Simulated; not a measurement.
**YGe2Au2: molecular dynamics (part 1 of 2)**

System: YGe2Au2 (defect cell, 5 atoms in the cell).
Method: DFT with PBE, PAW plane waves, no spin polarisation.

The structure is a cell with a generated defect. Figures and captions count atoms from 1; the log counts them from 0 in places.

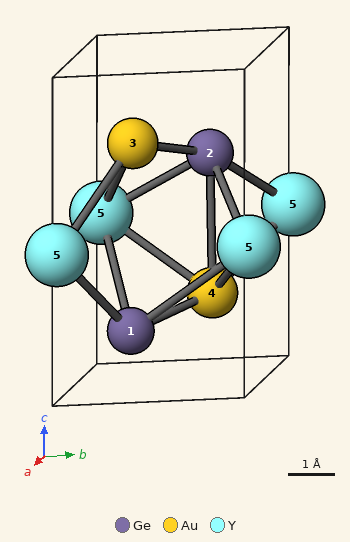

Fig. 1: The structure as given in the input (ball-and-stick view of the reduced cell, seen slightly off an axis; atoms are numbered from 1 in the order of the input).

**Input**
```yaml
crystal:
  lattice:
    - [2.193913, 3.750221, -0.004871]
    - [-2.26128, 3.789115, 0.037801]
    - [-0.07072, 0.031509, 7.447629]
  atoms:
    - { symbol: Ge, position: [0.298108, 0.339339, 0.817797] }
    - { symbol: Ge, position: [0.668839, 0.665306, 0.331321] }
    - { symbol: Au, position: [0.32657, 0.342513, 0.250936] }
    - { symbol: Au, position: [0.66071, 0.680452, 0.756818] }
    - { symbol: "Y", position: [0.993672, 0.024108, 0.53987] }
kpoints:
  mp_grid: { grid: [4, 4, 2] }
magnetization:
  spin_polarized: false
scf:
  occupations: { method: gaussian, width: 0.1 }
hamiltonian:
  pseudopotentials: { kind: paw }
  xc: pbe
basis:
  ecutwfc: 420
md:
  timestep: 0.5
  n_steps: 60
  ensemble: nve
  temperature: 100.0
  initial_velocities: maxwell_boltzmann
  seed: 398217
```

Run on 2 threads of an Arm (aarch64) CPU, shared host.

Run as:
```bash
dft run input.yaml --threads 2 --pin off --max-ram 2560MiB --backend cpu --events-out ev --progress --plain --runs-dir out
```

**Log**
```
Warning: md: disabling space-group detection — thermal motion breaks the input geometry's symmetry, so no spatial operation reduces the k-mesh or symmetrises the density; time reversal is kept, so that k and −k are solved as one point where they differ and the mesh holds both, and exact exchange and, on two spinor components, a DFT+U term hold to it where the run has them: on two components no moment then forms, and a state that bears one, which a typed moment (crystal.atoms[].spin; refused beside efield: under a hybrid functional) reaches, can lie lower, under hf by electronvolts; crystal.symmetry.detect: false (a key that needs symmetry detection or time reversal refuses this as the deck is read) with time_reversal: false beside it drops time reversal too
Engine: dft, aarch64-unknown-linux-gnu
Pseudopotentials: kind: paw
Pseudopotential: Ge, paw, valence charge 14, recommended cutoff 420 eV (normal), Ge.paw
Pseudopotential: Au, paw, valence charge 19, recommended cutoff 420 eV (normal), Au.paw
Pseudopotential: Y, paw, valence charge 11, recommended cutoff 420 eV (normal), Y.paw
Functional definition: PBE
  parameter kappa = 0.804
  parameter beta = 0.06672455060314922
  exchange = pbe_x(kappa = kappa, mu = beta*pi^2/3)
  correlation = pbe_c(beta = beta)
Crystal: 5 atoms, lattice volume = 125.057 Å³
Basis set: ecut = 420 eV, 2457 PW (Γ), exchange–correlation on 60×60×100 points (8 copies of the dense FFT grid, shifted against one another)
Bands: 47, of which v1, the nominal top of the filled ones, is band 39 counted from 1 (38 counted from 0)
Symmetry: 1 space group operations
k-points: 20 of 32 (time reversal used)
Non-local potential: Ge, projectors of the file, l = 0: 2, l = 1: 2, l = 2: 3, l = 3: 1
Non-local potential: Au, projectors of the file, l = 0: 3, l = 1: 2, l = 2: 2, l = 3: 1
Non-local potential: Y, projectors of the file, l = 0: 3, l = 1: 2, l = 2: 2, l = 3: 1
PAW form: soft (Blöchl's): semilocal exchange-correlation on the pseudo side does not see the compensation charge
PAW one-centre angular grid: Ge, 590 points (default); XC on 64 Gauss nodes
PAW one-centre angular grid: Au, 590 points (default); XC on 64 Gauss nodes
PAW one-centre angular grid: Y, 590 points (default); XC on 64 Gauss nodes
Initial density: superposition of atomic densities (neutral atoms: chi_scale 0, normalization atom), corrected by the library's trained network
Initial wavefunctions: pseudopotential atomic-orbital guess
Functional: x = pbe(κ = 0.804, μ = 0.2195149727645171), c = pbe(β = 0.06672455060314922)
SCF iter   1: F=—  HF=-38738.403981 eV  |F-HF|=—  |Δ(HF+E_count)|=         —  Δρ=3.37e-3  dr2=1.84e-2  ethr=1.77e-3  ⟨swp⟩=6.0  Hψ=3109  notcnv=0  defer=5
preconditioner: auto → LDOS  [metal: Δε(μ)=0.017 eV  Ē_g=16.014 eV  σ=0.100 eV  W_gap=0.10  n_scr=34 (ndim 8)  ℏωp=25.5 eV  f_vac=0.088  D(μ)=5.34/eV (n_scr^D=36)  β→1.0]
SCF iter   2: F=—  HF=-38738.403748 eV  |F-HF|=—  |Δ(HF+E_count)|=   2.32e-4  Δρ=1.45e-3  dr2=2.55e-3  ethr=2.39e-5  ⟨swp⟩=2.8  Hψ=1956  notcnv=0  defer=12
SCF iter   3: F=—  HF=-38738.403545 eV  |F-HF|=—  |Δ(HF+E_count)|=   2.04e-4  Δρ=7.23e-4  dr2=9.97e-4  ethr=3.31e-6  ⟨swp⟩=2.0  Hψ=1669  notcnv=0  defer=12
SCF iter   4: F=—  HF=-38738.403406 eV  |F-HF|=—  |Δ(HF+E_count)|=   1.39e-4  Δρ=3.10e-4  dr2=2.00e-4  ethr=1.30e-6  ⟨swp⟩=2.0  Hψ=1439  notcnv=0  defer=12
SCF iter   5: F=—  HF=-38738.403363 eV  |F-HF|=—  |Δ(HF+E_count)|=   4.28e-5  Δρ=8.78e-5  dr2=1.98e-5  ethr=2.59e-7  ⟨swp⟩=2.0  Hψ=1486  notcnv=0  defer=12
SCF iter   6: F=—  HF=-38738.403304 eV  |F-HF|=—  |Δ(HF+E_count)|=   5.84e-5  Δρ=3.12e-5  dr2=2.54e-6  ethr=2.57e-8  ⟨swp⟩=2.0  Hψ=1485  notcnv=0  defer=12
SCF iter   7: F=—  HF=-38738.403305 eV  |F-HF|=—  |Δ(HF+E_count)|=   8.11e-7  Δρ=1.27e-5  dr2=4.17e-7  ethr=3.30e-9  ⟨swp⟩=2.0  Hψ=1490  notcnv=0  defer=12
SCF iter   8: F=—  HF=-38738.403305 eV  |F-HF|=—  |Δ(HF+E_count)|=   3.76e-8  Δρ=4.98e-6  dr2=6.63e-8  ethr=5.41e-10  ⟨swp⟩=2.0  Hψ=1490  notcnv=0  defer=12
SCF iter   9: F=—  HF=-38738.403305 eV  |F-HF|=—  |Δ(HF+E_count)|=   5.49e-9  Δρ=1.95e-6  dr2=8.44e-9  ethr=8.61e-11  ⟨swp⟩=2.0  Hψ=1216  notcnv=0  defer=12
SCF iter  10: F=-38738.403305 eV  HF=-38738.403305 eV  |F-HF|=8.73e-10  |Δ(HF+E_count)|=  3.27e-10  Δρ=7.32e-7  dr2=1.42e-9  ethr=6.49e-12  ⟨swp⟩=4.0  Hψ=2920  notcnv=0
SCF 1 converged in 10 iterations: F = -38738.403305 eV  dr2 = 1.42e-9
  greatest PAW one-centre occupation: 1.000 electrons in one spin orbital (limit 2), on the Au atom at site 2 (counted from 0), in its partial waves of l = 0
md step     0: t =     0.00 fs  T =   100.0 K  F+E_penalty+E_count = -38738.40330509 eV  E_kin = 0.051704 eV  conserved = -38738.35160109 eV  (10 SCF iters)
Initial density: handed on by an earlier stage of this run
Initial wavefunctions: those handed on with the density
iter 1 solved again at ethr=2.12e-8 eV; its pass at ethr=3.10e-3 eV (dr2=1.63e-5 eV) is discarded
SCF iter   1: F=—  HF=-38738.404491 eV  |F-HF|=—  |Δ(HF+E_count)|=         —  Δρ=9.35e-5  dr2=8.69e-6  ethr=2.12e-8  ⟨swp⟩=2.5  Hψ=3836  notcnv=0
preconditioner: auto → LDOS  [metal: Δε(μ)=0.061 eV  Ē_g=15.986 eV  σ=0.100 eV  W_gap=0.31  n_scr=34 (ndim 8)  ℏωp=25.5 eV  f_vac=0.087  D(μ)=5.46/eV (n_scr^D=36)  β→1.0]
SCF iter   2: F=—  HF=-38738.404464 eV  |F-HF|=—  |Δ(HF+E_count)|=   2.68e-5  Δρ=4.84e-5  dr2=4.49e-6  ethr=1.13e-8  ⟨swp⟩=2.0  Hψ=1535  notcnv=0
SCF iter   3: F=—  HF=-38738.404460 eV  |F-HF|=—  |Δ(HF+E_count)|=   4.81e-6  Δρ=8.22e-6  dr2=1.67e-7  ethr=5.83e-9  ⟨swp⟩=2.0  Hψ=1473  notcnv=0
SCF iter   4: F=—  HF=-38738.404460 eV  |F-HF|=—  |Δ(HF+E_count)|=   6.72e-9  Δρ=2.94e-6  dr2=2.42e-8  ethr=2.16e-10  ⟨swp⟩=2.0  Hψ=1234  notcnv=0
SCF iter   5: F=—  HF=-38738.404460 eV  |F-HF|=—  |Δ(HF+E_count)|=   3.42e-9  Δρ=1.17e-6  dr2=5.71e-9  ethr=6.49e-12  ⟨swp⟩=4.8  Hψ=3103  notcnv=0
SCF iter   6: F=-38738.404460 eV  HF=-38738.404460 eV  |F-HF|=9.17e-10  |Δ(HF+E_count)|=  4.22e-10  Δρ=5.12e-7  dr2=9.20e-10  ethr=6.49e-12  ⟨swp⟩=4.0  Hψ=2690  notcnv=0
SCF 2 converged in 6 iterations: F = -38738.404460 eV  dr2 = 9.20e-10
md step     1: t =     0.50 fs  T =   102.2 K  F+E_penalty+E_count = -38738.40445952 eV  E_kin = 0.052858 eV  conserved = -38738.35160119 eV  (6 SCF iters)
[... from here on the SCF iterations and repeated set-up lines of each step are left out, up to the last step ...]
SCF 3 converged in 6 iterations: F = -38738.405667 eV  dr2 = 8.89e-10
md step     2: t =     1.00 fs  T =   104.6 K  F+E_penalty+E_count = -38738.40566702 eV  E_kin = 0.054066 eV  conserved = -38738.35160128 eV  (6 SCF iters)
SCF 4 converged in 5 iterations: F = -38738.406926 eV  dr2 = 4.87e-9
md step     3: t =     1.50 fs  T =   107.0 K  F+E_penalty+E_count = -38738.40692588 eV  E_kin = 0.055325 eV  conserved = -38738.35160136 eV  (5 SCF iters)
SCF 5 converged in 5 iterations: F = -38738.408234 eV  dr2 = 4.57e-9
md step     4: t =     2.00 fs  T =   109.5 K  F+E_penalty+E_count = -38738.40823440 eV  E_kin = 0.056633 eV  conserved = -38738.35160144 eV  (5 SCF iters)
SCF 6 converged in 2 iterations: F = -38738.409591 eV  dr2 = 3.54e-10
md step     5: t =     2.50 fs  T =   112.2 K  F+E_penalty+E_count = -38738.40959087 eV  E_kin = 0.057989 eV  conserved = -38738.35160153 eV  (2 SCF iters)
SCF 7 converged in 2 iterations: F = -38738.410994 eV  dr2 = 2.15e-9
md step     6: t =     3.00 fs  T =   114.9 K  F+E_penalty+E_count = -38738.41099355 eV  E_kin = 0.059392 eV  conserved = -38738.35160164 eV  (2 SCF iters)
SCF 8 converged in 3 iterations: F = -38738.412441 eV  dr2 = 1.56e-9
md step     7: t =     3.50 fs  T =   117.7 K  F+E_penalty+E_count = -38738.41244075 eV  E_kin = 0.060839 eV  conserved = -38738.35160176 eV  (3 SCF iters)
SCF 9 converged in 2 iterations: F = -38738.413931 eV  dr2 = 2.91e-10
md step     8: t =     4.00 fs  T =   120.5 K  F+E_penalty+E_count = -38738.41393075 eV  E_kin = 0.062329 eV  conserved = -38738.35160187 eV  (2 SCF iters)
SCF 10 converged in 2 iterations: F = -38738.415462 eV  dr2 = 2.31e-9
md step     9: t =     4.50 fs  T =   123.5 K  F+E_penalty+E_count = -38738.41546182 eV  E_kin = 0.063860 eV  conserved = -38738.35160197 eV  (2 SCF iters)
SCF 11 converged in 5 iterations: F = -38738.417032 eV  dr2 = 1.06e-9
md step    10: t =     5.00 fs  T =   126.5 K  F+E_penalty+E_count = -38738.41703229 eV  E_kin = 0.065430 eV  conserved = -38738.35160206 eV  (5 SCF iters)
SCF 12 converged in 3 iterations: F = -38738.418640 eV  dr2 = 1.06e-9
md step    11: t =     5.50 fs  T =   129.7 K  F+E_penalty+E_count = -38738.41864044 eV  E_kin = 0.067038 eV  conserved = -38738.35160215 eV  (3 SCF iters)
SCF 13 converged in 2 iterations: F = -38738.420285 eV  dr2 = 3.12e-9
md step    12: t =     6.00 fs  T =   132.8 K  F+E_penalty+E_count = -38738.42028461 eV  E_kin = 0.068682 eV  conserved = -38738.35160225 eV  (2 SCF iters)
SCF 14 converged in 3 iterations: F = -38738.421963 eV  dr2 = 9.88e-10
md step    13: t =     6.50 fs  T =   136.1 K  F+E_penalty+E_count = -38738.42196312 eV  E_kin = 0.070361 eV  conserved = -38738.35160237 eV  (3 SCF iters)
SCF 15 converged in 2 iterations: F = -38738.423674 eV  dr2 = 5.43e-10
md step    14: t =     7.00 fs  T =   139.4 K  F+E_penalty+E_count = -38738.42367432 eV  E_kin = 0.072072 eV  conserved = -38738.35160247 eV  (2 SCF iters)
SCF 16 converged in 3 iterations: F = -38738.425417 eV  dr2 = 1.38e-9
md step    15: t =     7.50 fs  T =   142.8 K  F+E_penalty+E_count = -38738.42541658 eV  E_kin = 0.073814 eV  conserved = -38738.35160257 eV  (3 SCF iters)
SCF 17 converged in 2 iterations: F = -38738.427188 eV  dr2 = 8.47e-10
md step    16: t =     8.00 fs  T =   146.2 K  F+E_penalty+E_count = -38738.42718829 eV  E_kin = 0.075586 eV  conserved = -38738.35160266 eV  (2 SCF iters)
SCF 18 converged in 2 iterations: F = -38738.428988 eV  dr2 = 1.25e-9
md step    17: t =     8.50 fs  T =   149.7 K  F+E_penalty+E_count = -38738.42898785 eV  E_kin = 0.077385 eV  conserved = -38738.35160275 eV  (2 SCF iters)
SCF 19 converged in 3 iterations: F = -38738.430814 eV  dr2 = 8.22e-10
md step    18: t =     9.00 fs  T =   153.2 K  F+E_penalty+E_count = -38738.43081370 eV  E_kin = 0.079211 eV  conserved = -38738.35160285 eV  (3 SCF iters)
SCF 20 converged in 2 iterations: F = -38738.432664 eV  dr2 = 1.08e-9
md step    19: t =     9.50 fs  T =   156.8 K  F+E_penalty+E_count = -38738.43266429 eV  E_kin = 0.081061 eV  conserved = -38738.35160294 eV  (2 SCF iters)
SCF 21 converged in 6 iterations: F = -38738.434538 eV  dr2 = 7.86e-10
md step    20: t =    10.00 fs  T =   160.4 K  F+E_penalty+E_count = -38738.43453810 eV  E_kin = 0.082935 eV  conserved = -38738.35160303 eV  (6 SCF iters)
SCF 22 converged in 3 iterations: F = -38738.436434 eV  dr2 = 4.62e-10
md step    21: t =    10.50 fs  T =   164.1 K  F+E_penalty+E_count = -38738.43643364 eV  E_kin = 0.084831 eV  conserved = -38738.35160311 eV  (3 SCF iters)
SCF 23 converged in 2 iterations: F = -38738.438349 eV  dr2 = 3.26e-10
md step    22: t =    11.00 fs  T =   167.8 K  F+E_penalty+E_count = -38738.43834946 eV  E_kin = 0.086746 eV  conserved = -38738.35160319 eV  (2 SCF iters)
SCF 24 converged in 2 iterations: F = -38738.440284 eV  dr2 = 1.94e-9
md step    23: t =    11.50 fs  T =   171.5 K  F+E_penalty+E_count = -38738.44028412 eV  E_kin = 0.088681 eV  conserved = -38738.35160327 eV  (2 SCF iters)
SCF 25 converged in 3 iterations: F = -38738.442236 eV  dr2 = 1.70e-10
md step    24: t =    12.00 fs  T =   175.3 K  F+E_penalty+E_count = -38738.44223621 eV  E_kin = 0.090633 eV  conserved = -38738.35160336 eV  (3 SCF iters)
SCF 26 converged in 2 iterations: F = -38738.444204 eV  dr2 = 5.50e-10
md step    25: t =    12.50 fs  T =   179.1 K  F+E_penalty+E_count = -38738.44420437 eV  E_kin = 0.092601 eV  conserved = -38738.35160344 eV  (2 SCF iters)
SCF 27 converged in 3 iterations: F = -38738.446187 eV  dr2 = 1.80e-10
md step    26: t =    13.00 fs  T =   182.9 K  F+E_penalty+E_count = -38738.44618726 eV  E_kin = 0.094584 eV  conserved = -38738.35160351 eV  (3 SCF iters)
SCF 28 converged in 2 iterations: F = -38738.448184 eV  dr2 = 3.62e-10
md step    27: t =    13.50 fs  T =   186.8 K  F+E_penalty+E_count = -38738.44818359 eV  E_kin = 0.096580 eV  conserved = -38738.35160358 eV  (2 SCF iters)
SCF 29 converged in 2 iterations: F = -38738.450192 eV  dr2 = 3.78e-9
md step    28: t =    14.00 fs  T =   190.7 K  F+E_penalty+E_count = -38738.45019207 eV  E_kin = 0.098588 eV  conserved = -38738.35160365 eV  (2 SCF iters)
SCF 30 converged in 3 iterations: F = -38738.452211 eV  dr2 = 5.96e-10
md step    29: t =    14.50 fs  T =   194.6 K  F+E_penalty+E_count = -38738.45221149 eV  E_kin = 0.100608 eV  conserved = -38738.35160372 eV  (3 SCF iters)
SCF 31 converged in 6 iterations: F = -38738.454241 eV  dr2 = 1.64e-9
md step    30: t =    15.00 fs  T =   198.5 K  F+E_penalty+E_count = -38738.45424063 eV  E_kin = 0.102637 eV  conserved = -38738.35160378 eV  (6 SCF iters)
SCF 32 converged in 3 iterations: F = -38738.456278 eV  dr2 = 2.45e-9
md step    31: t =    15.50 fs  T =   202.4 K  F+E_penalty+E_count = -38738.45627834 eV  E_kin = 0.104675 eV  conserved = -38738.35160383 eV  (3 SCF iters)
SCF 33 converged in 2 iterations: F = -38738.458323 eV  dr2 = 1.88e-9
md step    32: t =    16.00 fs  T =   206.4 K  F+E_penalty+E_count = -38738.45832349 eV  E_kin = 0.106720 eV  conserved = -38738.35160388 eV  (2 SCF iters)
SCF 34 converged in 3 iterations: F = -38738.460375 eV  dr2 = 3.58e-9
md step    33: t =    16.50 fs  T =   210.4 K  F+E_penalty+E_count = -38738.46037500 eV  E_kin = 0.108771 eV  conserved = -38738.35160394 eV  (3 SCF iters)
SCF 35 converged in 2 iterations: F = -38738.462432 eV  dr2 = 1.79e-9
md step    34: t =    17.00 fs  T =   214.4 K  F+E_penalty+E_count = -38738.46243180 eV  E_kin = 0.110828 eV  conserved = -38738.35160401 eV  (2 SCF iters)
SCF 36 converged in 3 iterations: F = -38738.464493 eV  dr2 = 1.54e-10
md step    35: t =    17.50 fs  T =   218.3 K  F+E_penalty+E_count = -38738.46449289 eV  E_kin = 0.112889 eV  conserved = -38738.35160407 eV  (3 SCF iters)
SCF 37 converged in 2 iterations: F = -38738.466557 eV  dr2 = 6.51e-10
md step    36: t =    18.00 fs  T =   222.3 K  F+E_penalty+E_count = -38738.46655728 eV  E_kin = 0.114953 eV  conserved = -38738.35160412 eV  (2 SCF iters)
SCF 38 converged in 2 iterations: F = -38738.468624 eV  dr2 = 2.60e-9
md step    37: t =    18.50 fs  T =   226.3 K  F+E_penalty+E_count = -38738.46862402 eV  E_kin = 0.117020 eV  conserved = -38738.35160416 eV  (2 SCF iters)
SCF 39 converged in 3 iterations: F = -38738.470692 eV  dr2 = 7.39e-10
md step    38: t =    19.00 fs  T =   230.3 K  F+E_penalty+E_count = -38738.47069222 eV  E_kin = 0.119088 eV  conserved = -38738.35160420 eV  (3 SCF iters)
SCF 40 converged in 2 iterations: F = -38738.472761 eV  dr2 = 4.05e-10
md step    39: t =    19.50 fs  T =   234.3 K  F+E_penalty+E_count = -38738.47276100 eV  E_kin = 0.121157 eV  conserved = -38738.35160425 eV  (2 SCF iters)
SCF 41 converged in 6 iterations: F = -38738.474830 eV  dr2 = 2.80e-9
md step    40: t =    20.00 fs  T =   238.3 K  F+E_penalty+E_count = -38738.47482953 eV  E_kin = 0.123225 eV  conserved = -38738.35160428 eV  (6 SCF iters)
SCF 42 converged in 3 iterations: F = -38738.476897 eV  dr2 = 2.83e-9
md step    41: t =    20.50 fs  T =   242.3 K  F+E_penalty+E_count = -38738.47689700 eV  E_kin = 0.125293 eV  conserved = -38738.35160430 eV  (3 SCF iters)
SCF 43 converged in 3 iterations: F = -38738.478963 eV  dr2 = 1.29e-9
md step    42: t =    21.00 fs  T =   246.3 K  F+E_penalty+E_count = -38738.47896265 eV  E_kin = 0.127358 eV  conserved = -38738.35160434 eV  (3 SCF iters)
SCF 44 converged in 2 iterations: F = -38738.481026 eV  dr2 = 9.37e-10
md step    43: t =    21.50 fs  T =   250.3 K  F+E_penalty+E_count = -38738.48102575 eV  E_kin = 0.129421 eV  conserved = -38738.35160437 eV  (2 SCF iters)
SCF 45 converged in 3 iterations: F = -38738.483086 eV  dr2 = 2.81e-10
md step    44: t =    22.00 fs  T =   254.3 K  F+E_penalty+E_count = -38738.48308560 eV  E_kin = 0.131481 eV  conserved = -38738.35160440 eV  (3 SCF iters)
SCF 46 converged in 2 iterations: F = -38738.485142 eV  dr2 = 5.91e-10
md step    45: t =    22.50 fs  T =   258.3 K  F+E_penalty+E_count = -38738.48514152 eV  E_kin = 0.133537 eV  conserved = -38738.35160444 eV  (2 SCF iters)
SCF 47 converged in 3 iterations: F = -38738.487193 eV  dr2 = 2.55e-11
md step    46: t =    23.00 fs  T =   262.2 K  F+E_penalty+E_count = -38738.48719290 eV  E_kin = 0.135588 eV  conserved = -38738.35160446 eV  (3 SCF iters)
SCF 48 converged in 2 iterations: F = -38738.489239 eV  dr2 = 2.74e-10
md step    47: t =    23.50 fs  T =   266.2 K  F+E_penalty+E_count = -38738.48923911 eV  E_kin = 0.137635 eV  conserved = -38738.35160449 eV  (2 SCF iters)
SCF 49 converged in 2 iterations: F = -38738.491280 eV  dr2 = 2.42e-9
```

Timing: the run behind this (5 atoms in its input) needed 2.8 min of wall time on 2 threads (processor not recorded). The program was a development build.
